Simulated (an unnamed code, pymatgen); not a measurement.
## Powder pattern of Ni₃Sn₂O₂

Space group R-3m (no. 166), a = 5.3310 Å, c = 12.1598 Å.

| site | atom | x | y | z |
| --- | --- | --- | --- | --- |
| 3a | Sn | 0 | 0 | 0 |
| 3b | Sn | 1/3 | 2/3 | 1/6 |
| 9e | Ni | 1/6 | 1/3 | 1/3 |
| 6c | O | 1/3 | 2/3 | 0.4236 |

The structure is made up (other elements in a known structure type) and was relaxed with DFT (PBEsol) in that symmetry; it need not be stable.

Predict the lines for Cu Kα (mean) X-rays, λ = 1.54184 Å, 10° to 70° (lines of intensity 0.5 or more), with no thermal factor.

```csv
2θ (°),d (Å),I,hkl
20.578,4.3162,16.5,101
21.929,4.0533,42.4,003
24.206,3.6769,49.4,012
33.623,2.6655,48.7,110
35.352,2.5390,42.1,104
39.745,2.2679,27.9,021
40.505,2.2271,6.5,113
41.860,2.1581,100.0,202
41.990,2.1517,2.1,015
44.716,2.0266,27.6,006
49.585,1.8384,79.3,024
53.015,1.7273,2.4,211
54.726,1.6773,11.8,122
54.833,1.6743,10.8,205
56.611,1.6258,1.3,107
57.091,1.6133,10.6,116
60.125,1.5389,8.4,300
61.248,1.5134,15.8,214
64.549,1.4437,6.6,018
64.801,1.4387,1.4,303
65.879,1.4178,1.0,125
67.479,1.3880,4.7,027
69.583,1.3511,1.7,009
```

The strongest lines are 202 at 41.86°, 024 at 49.59° and 012 at 24.21°. These are simulated lines (pymatgen; kinematic powder X-ray diffraction, neutral independent atoms without anomalous dispersion, Lorentz-polarisation factor of an unpolarised beam without monochromator). The library's third form-factor coefficient of Sn was corrected from 2.118 to 2.78. In this Laue class inequivalent planes fall at the same angle; a line is named by one strong member, which may differ between radiations.

Intensity goes as |F|² × multiplicity × Lorentz-polarisation factor, with F = Σ f exp(−B s²) × Σ exp 2πi(hx + ky + lz) over the elements, s = sin θ/λ (f in electrons):

| hkl | s (Å⁻¹) | Sn: f·T × phase sum | Ni: f·T × phase sum | O: f·T × phase sum | abs F | m | LP | I |
| --- | --- | --- | --- | --- | --- | --- | --- | --- |
| 202 | 0.232 | 38.48 × (6.00) | 21.03 × (9.00) | 5.10 × (-5.98) | 389.7 | 6 | 13.0 | 100.0 |
| 110 | 0.188 | 41.06 × (6.00) | 22.61 × (-3.00) | 5.83 × (6.00) | 213.5 | 6 | 21.1 | 48.7 |
| 113 | 0.225 | 38.89 × (0.00) | 21.29 × (-3.00) | 5.22 × (-0.78) | 67.9 | 12 | 14.0 | 6.5 |

For 202, |F| is 86 % of what all atoms in phase would give; for 113 it is 15 %.

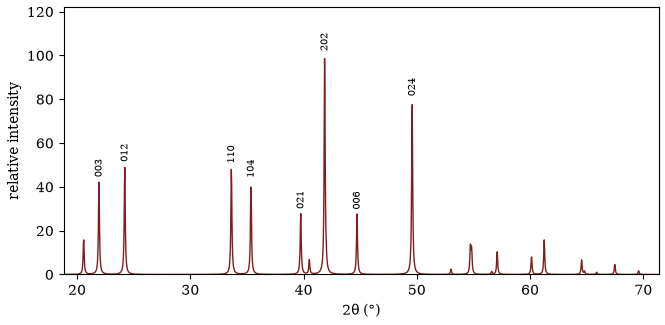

The lines, drawn with a common width; the strongest carry their indices.

Predict the lines for neutrons of λ = 1.909 Å, 0° to 120° (lines of intensity 0.5 or more), with isotropic B of 1.17 Å² (Sn), 1.5 Å² (Ni) and 1.65 Å² (O).

| 2θ (°) | d (Å) | I | hkl |
| --- | --- | --- | --- |
| 25.553 | 4.3162 | 18.4 | 101 |
| 27.241 | 4.0533 | 48.6 | 003 |
| 30.092 | 3.6769 | 12.0 | 012 |
| 41.966 | 2.6655 | 13.7 | 110 |
| 44.165 | 2.5390 | 12.1 | 104 |
| 49.780 | 2.2679 | 50.5 | 021 |
| 50.756 | 2.2271 | 13.7 | 113 |
| 52.500 | 2.1581 | 47.6 | 202 |
| 52.668 | 2.1517 | 2.8 | 015 |
| 56.196 | 2.0266 | 14.3 | 006 |
| 62.556 | 1.8384 | 100.0 | 024 |
| 67.091 | 1.7273 | 5.6 | 211 |
| 69.372 | 1.6773 | 4.3 | 122 |
| 69.515 | 1.6743 | 30.4 | 205 |
| 71.901 | 1.6258 | 4.8 | 107 |
| 72.549 | 1.6133 | 3.7 | 116 |
| 76.667 | 1.5389 | 4.5 | 300 |
| 78.205 | 1.5134 | 8.5 | 214 |
| 82.772 | 1.4437 | 3.6 | 018 |
| 83.125 | 1.4387 | 5.6 | 303 |
| 84.635 | 1.4178 | 2.4 | 125 |
| 86.893 | 1.3880 | 14.2 | 027 |
| 89.897 | 1.3511 | 7.4 | 009 |
| 91.481 | 1.3328 | 53.3 | 220 |
| 97.103 | 1.2734 | 3.1 | 131 |
| 97.507 | 1.2695 | 47.9 | 208 |
| 97.860 | 1.2661 | 27.7 | 223 |
| 99.243 | 1.2530 | 2.2 | 312 |
| 101.669 | 1.2311 | 5.7 | 217 |
| 102.300 | 1.2256 | 2.0 | 306 |
| 104.753 | 1.2051 | 1.1 | 119 |
| 107.969 | 1.1801 | 5.7 | 134 |
| 108.532 | 1.1759 | 0.8 | 1 0 10 |
| 112.341 | 1.1490 | 13.8 | 401 |
| 112.775 | 1.1461 | 5.2 | 128 |
| 114.651 | 1.1339 | 15.1 | 042 |
| 114.798 | 1.1330 | 1.7 | 315 |
| 118.001 | 1.1135 | 30.5 | 226 |

The strongest lines are 024 at 62.56°, 220 at 91.48° and 021 at 49.78°. These are simulated lines (pymatgen; kinematic powder neutron diffraction, constant wavelength, bound coherent scattering lengths of natural elements, Lorentz factor 1/(sin² θ cos θ), nuclear scattering alone). In this Laue class inequivalent planes fall at the same angle; a line is named by one strong member, which may differ between radiations.

Intensity goes as |F|² × multiplicity × Lorentz factor, with F = Σ b exp(−B s²) × Σ exp 2πi(hx + ky + lz) over the elements, s = sin θ/λ (b in fm):

| hkl | s (Å⁻¹) | Sn: b·T × phase sum | Ni: b·T × phase sum | O: b·T × phase sum | abs F | m | L | I |
| --- | --- | --- | --- | --- | --- | --- | --- | --- |
| 024 | 0.272 | 5.71 × (6.00) | 9.22 × (9.00) | 5.14 × (5.91) | 147.6 | 6 | 4.3 | 100.0 |
| 012 | 0.136 | 6.09 × (6.00) | 10.02 × (-3.00) | 5.63 × (-5.98) | 27.1 | 6 | 15.4 | 12.0 |
| 101 | 0.116 | 6.13 × (0.00) | 10.09 × (-3.00) | 5.68 × (0.26) | 28.8 | 6 | 21.0 | 18.4 |

For 024, |F| is 100 % of what all atoms in phase would give; for 012 it is 17 %.

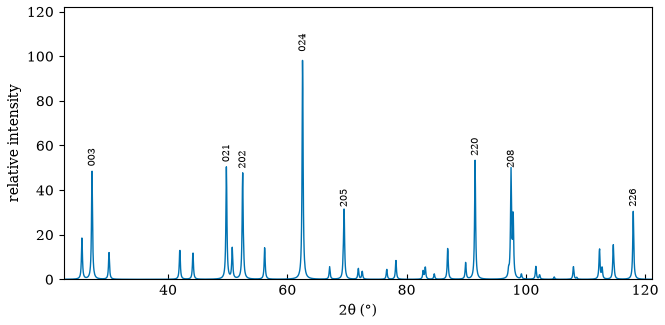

The lines, drawn with a common width; the strongest carry their indices.

Scattering powers: Sn Z = 50, b = 6.225 fm, Ni Z = 28, b = 10.3 fm and O Z = 8, b = 5.803 fm.

Among the lines of one family that both lists hold, without thermal factors and against the in-phase sum, |F| of 009 gains most on going from X-rays to neutrons (I = 1.7 with X-rays, 7.4 with neutrons) and that of 006 loses most (27.6 and 14.3); the two scales and wavelengths differ, so compare d, not 2θ.

Run times and hardware (Ni3Sn2O2), all on 4 threads of Arm Neoverse V1, shared host:

| program | run | level | atoms | k-mesh | cutoff | wall time |
| --- | --- | --- | --- | --- | --- | --- |
| pymatgen | X-ray powder pattern | – | – | – | – | 1.5 s |
| pymatgen | neutron powder pattern | – | – | – | – | 1.4 s |
| unnamed code | cell relaxation | PBEsol, spin-polarised | 7 | 7×7×7 | 420 eV | 1.7 min |

[Logs are printed without paths, hosts, clocks, repeated set-up lines and the standing remarks that a program may print on its own settings, such as how far it seeks lower states.]

[A formula made up here can match a known compound.]
